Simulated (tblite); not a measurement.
# Frequency calculation of C4H15BSSi2

The run: frequency calculation of C4H15BSSi2. Method and program: GFN2-xTB harmonic vibrations, gas phase (tblite 0.8.0).

It belongs to a series of runs on one base structure; here: H on Si replaced by BMe2.

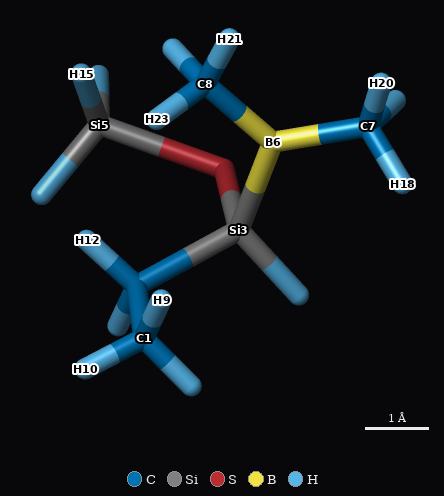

The structure as given in the input (stick view, seen at a tilt; atoms are numbered from 1 in the order of the input).

Summary

```csv
quantity,value
outcome,converged
total energy,−657.9280 eV
zero-point energy,110.8660 kcal/mol
hardware,"1 CPU thread, shared host"
wall time,1.4 s
peak memory,0.18 GiB
```

The input
```
{"job": {"kind": "ir", "xc": "GFN2-xTB", "basis": "xTB"}, "charge": 0, "multiplicity": 1}
C     -1.512482    -2.348664    -0.082666
C     -1.648591    -0.840573    -0.250255
Si    -0.099285    -0.074130    -1.069436
S     -0.528257     2.052844    -1.471634
Si    -1.703802     2.775256     0.149450
B      1.551840    -0.117750     0.003893
C      2.944433    -0.279283    -0.708819
C      1.482021     0.110718     1.562422
H     -0.641983    -2.592901     0.522786
H     -2.392515    -2.770956     0.399846
H     -1.391597    -2.827588    -1.051067
H     -1.815745    -0.385902     0.729177
H     -2.538144    -0.627709    -0.845148
H     -0.078417    -0.555984    -2.460723
H     -1.031034     2.468223     1.410384
H     -1.772016     4.207019    -0.083201
H     -3.022185     2.152377     0.128374
H      2.948705    -1.074902    -1.452476
H      3.144228     0.635672    -1.269965
H      3.788692    -0.435364    -0.040363
H      2.438238     0.032531     2.075767
H      1.083346     1.105350     1.770660
H      0.789798    -0.581301     2.043071
```

The first line tells a small driver script what to run in tblite; the rest is the geometry in Å.

Command:
```bash
OMP_NUM_THREADS=1 python <driver script> task.json out
```

Log
```
mode    cm-1     km/mol
  1     -44.0      0.62
  2      14.6      0.44
  3      41.4      4.09
  4      57.6      0.15
  5      61.0      2.69
  6      79.5      3.67
  7      92.4      3.86
  8     107.3      1.47
  9     116.1      0.30
 10     133.4      2.23
 11     218.8      0.27
 12     253.3      1.40
 13     269.1      0.54
 14     293.7      4.91
 15     331.4      1.73
 16     435.7     44.67
 17     517.3     92.78
 18     531.7     38.99
 19     536.4     37.03
 20     560.4     48.95
 21     622.4     67.81
 22     664.3      4.44
 23     670.6    174.43
 24     702.8     43.47
 25     745.4     53.59
 26     769.3    184.16
 27     778.5    505.67
 28     793.8    203.52
 29     816.7      9.84
 30     860.3     69.23
 31     883.2      1.20
 32     975.5     14.11
 33    1017.0      7.80
 34    1076.8     11.76
 35    1110.2     65.39
 36    1113.2     99.57
 37    1239.8      0.74
 38    1281.8      1.78
 39    1377.9     59.70
 40    1386.2      9.99
 41    1419.7      0.62
 42    1470.5      3.57
 43    1480.0      3.49
 44    1480.4      3.68
 45    1487.0      0.90
 46    1493.7      2.06
 47    1512.3      1.98
 48    1513.6      2.95
 49    2183.3    255.69
 50    2259.6    289.75
 51    2298.0    207.70
 52    2358.9    200.34
 53    2955.4     40.42
 54    2978.6     33.00
 55    2982.3      8.98
 56    2986.4     24.34
 57    3003.5     19.04
 58    3013.7     45.20
 59    3017.5     15.71
 60    3024.3     48.40
 61    3026.7      2.86
 62    3029.7     65.84
 63    3039.7     25.38
```

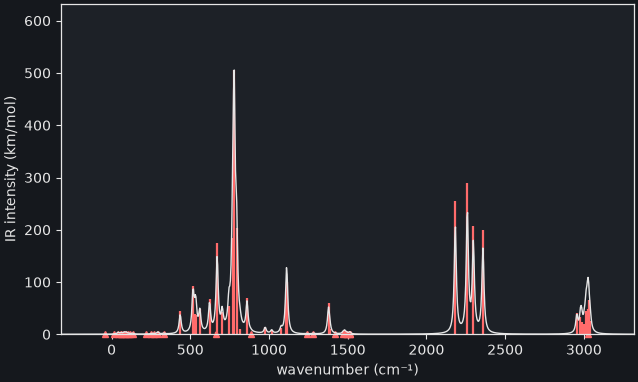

Harmonic infrared spectrum, unscaled: sticks (degenerate modes added up, dark ones marked on the axis) with a Lorentzian envelope of 16 cm⁻¹ full width, scaled to the tallest stick; imaginary modes are drawn at negative wavenumbers. 63 modes from 44i to 3040 cm⁻¹, 1 imaginary beyond 8i (44i cm⁻¹): not a clean minimum; so soft a mode can be a shallow saddle, an incomplete relaxation or noise of the force constants. The strongest line is at 778 cm⁻¹ (506 km/mol).

Hardware: one thread of Arm Neoverse V1. The machine was shared with other jobs.
